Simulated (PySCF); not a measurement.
# NMR shielding calculation of C25H10Si25

- system: C25H10Si25 ((5,0) SiC nanotube piece)
- method: GIAO KT3/pcSseg-1 NMR shielding, non-relativistic, gas phase (PySCF 2.14.0)

The run did not end well. The geometry comes from this level: GFN2-xTB.

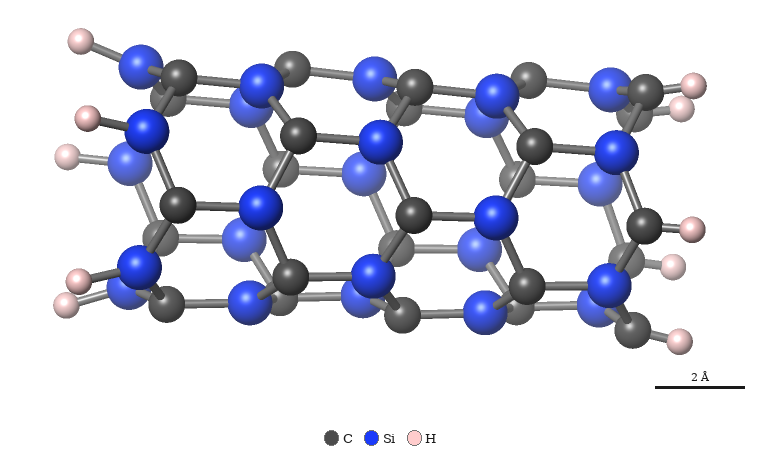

Figure 1. The structure as given in the input (ball-and-stick view, seen at an oblique angle). Bond lengths as drawn: C–H 1.09 Å, C–Si 1.83 to 1.89 Å and H–Si 1.48 Å.

### Input
```
{"job": {"kind": "nmr", "xc": "KT3", "basis": "pcSseg-1", "pop": false}, "charge": 0, "multiplicity": 1}
C      2.211278     1.606112    -3.126240
Si     2.101321     1.526161    -4.989747
C      0.887543     2.730195    -5.667243
C     -0.844147     2.598944    -3.126261
Si    -0.802349     2.470049    -4.989577
C     -2.322740     1.687574    -5.667150
C     -2.732958     0.000497    -3.125895
Si    -2.597228    -0.000056    -4.989408
C     -2.323113    -1.687920    -5.666408
C     -0.844782    -2.598947    -3.125735
Si    -0.802830    -2.470157    -4.989201
C      0.886781    -2.731267    -5.666580
C      2.210564    -1.606478    -3.125818
Si     2.100699    -1.526956    -4.989451
C      2.871036    -0.000532    -5.666891
Si     2.614530    -0.000186    -2.307810
C      2.232459     1.622316     2.235162
Si     2.117994     1.538969     0.364938
C      0.850678     2.617502    -0.439253
Si     0.808344     2.486562    -2.308070
C     -0.852076     2.625325     2.235356
Si    -0.808358     2.490040     0.365202
C     -2.225387     1.617934    -0.439046
Si    -2.115046     1.537152    -2.307877
C     -2.758428     0.000874     2.235615
Si    -2.617481     0.000757     0.365386
C     -2.225845    -1.616589    -0.438850
Si    -2.115225    -1.536326    -2.307640
C     -0.852575    -2.623454     2.235932
Si    -0.809014    -2.489023     0.365915
C      0.850086    -2.616539    -0.438618
Si     0.807673    -2.486680    -2.307444
C      2.231847    -1.621041     2.235436
Si     2.117439    -1.538150     0.365474
C      2.751629     0.000169    -0.439192
Si     2.618324     0.000639     3.029715
Si     2.152855     1.564263     5.668049
C      0.845396     2.599932     4.913022
Si     0.809571     2.490654     3.029984
Si    -0.820850     2.529949     5.668712
C     -2.210169     1.607265     4.913250
Si    -2.117161     1.539708     3.030031
Si    -2.658763     0.000990     5.668648
C     -2.211015    -1.605610     4.913279
Si    -2.117696    -1.537894     3.030442
Si    -0.821952    -2.529026     5.668504
C      0.844681    -2.598835     4.913379
Si     0.809039    -2.489178     3.030456
Si     2.152022    -1.562449     5.668250
C      2.733615     0.000789     4.912753
H      0.954193     2.937089    -6.733679
H     -2.498192     1.815157    -6.733773
H     -2.498813    -1.815235    -6.732886
H      0.953454    -2.937532    -6.733150
H      3.087880    -0.000883    -6.733415
H      2.579310     1.874139     7.050348
H     -0.982775     3.029730     7.051816
H     -3.184551     0.001908     7.051506
H     -0.984585    -3.029844     7.051266
H      2.577770    -1.871661     7.051463
```

The first line tells a small driver script what to run in PySCF; the rest is the geometry in Å.

Run as:
```bash
OMP_NUM_THREADS=8 python <driver script> task.json out
```

### What the program printed
```
start: PBE on a coarse grid of 68411 points
cycle   1  E = -8187.9813566862  dE =  8.922e+00  |g| = 2.662e+00  |ddm| = 1.033e+01
cycle   2  E = -8103.8809516183  dE =  8.410e+01  |g| = 1.306e+01  |ddm| = 4.225e+01
cycle   3  E = -8130.1291971715  dE = -2.625e+01  |g| = 1.090e+01  |ddm| = 4.645e+01
cycle   4  E = -8174.8400888734  dE = -4.471e+01  |g| = 5.125e+00  |ddm| = 2.202e+01
cycle   5  E = -8186.5083149085  dE = -1.167e+01  |g| = 2.771e+00  |ddm| = 9.240e+00
cycle   6  E = -8188.3776414941  dE = -1.869e+00  |g| = 2.012e+00  |ddm| = 6.044e+00
cycle   7  E = -8188.6889998998  dE = -3.114e-01  |g| = 1.798e+00  |ddm| = 5.470e+00
cycle   8  E = -8189.3439962031  dE = -6.550e-01  |g| = 1.168e+00  |ddm| = 3.984e+00
cycle   9  E = -8189.8276497893  dE = -4.837e-01  |g| = 6.310e-01  |ddm| = 3.892e+00
cycle  10  E = -8189.9718307901  dE = -1.442e-01  |g| = 5.419e-01  |ddm| = 2.477e+00
cycle  11  E = -8189.8675486023  dE =  1.043e-01  |g| = 7.194e-01  |ddm| = 1.936e+00
...
cycle 121  E = -8269.2964997438  dE =  2.852e-06  |g| = 7.319e-04  |ddm| = 1.572e-03
cycle 122  E = -8269.2964967283  dE =  3.016e-06  |g| = 3.986e-04  |ddm| = 1.266e-03
cycle 123  E = -8269.2965027679  dE = -6.040e-06  |g| = 3.776e-04  |ddm| = 1.193e-03
cycle 124  E = -8269.2965054758  dE = -2.708e-06  |g| = 3.264e-04  |ddm| = 1.036e-03
cycle 125  E = -8269.2965065115  dE = -1.036e-06  |g| = 2.887e-04  |ddm| = 9.363e-04
cycle 126  E = -8269.2965041500  dE =  2.361e-06  |g| = 3.158e-04  |ddm| = 9.526e-04
cycle 127  E = -8269.2965041891  dE = -3.913e-08  |g| = 2.827e-04  |ddm| = 8.452e-04
cycle 128  E = -8269.2965042609  dE = -7.178e-08  |g| = 3.921e-04  |ddm| = 9.874e-04
cycle 129  E = -8269.2965090072  dE = -4.746e-06  |g| = 3.813e-04  |ddm| = 7.426e-04
cycle 130  E = -8269.2965089927  dE =  1.453e-08  |g| = 5.205e-04  |ddm| = 7.636e-04
SCF not converged, last energy = -8269.2965089927
```

### What the run reported

- outcome: not converged
- total energy: −8269.296509 hartree
- HOMO: −4.53 eV
- LUMO: 3.30 eV
- dipole moment: 1.53 D
- hardware: 8 CPU threads, shared host
- wall time: 5.5 min (CPU time 28 min)
- peak memory: 4.5 GiB

### What went wrong

The run did not converge. At least one of its steps failed, so the values that rest on that step are not results.

Hardware: 8 threads of Arm Neoverse V1. The machine was shared with other jobs.
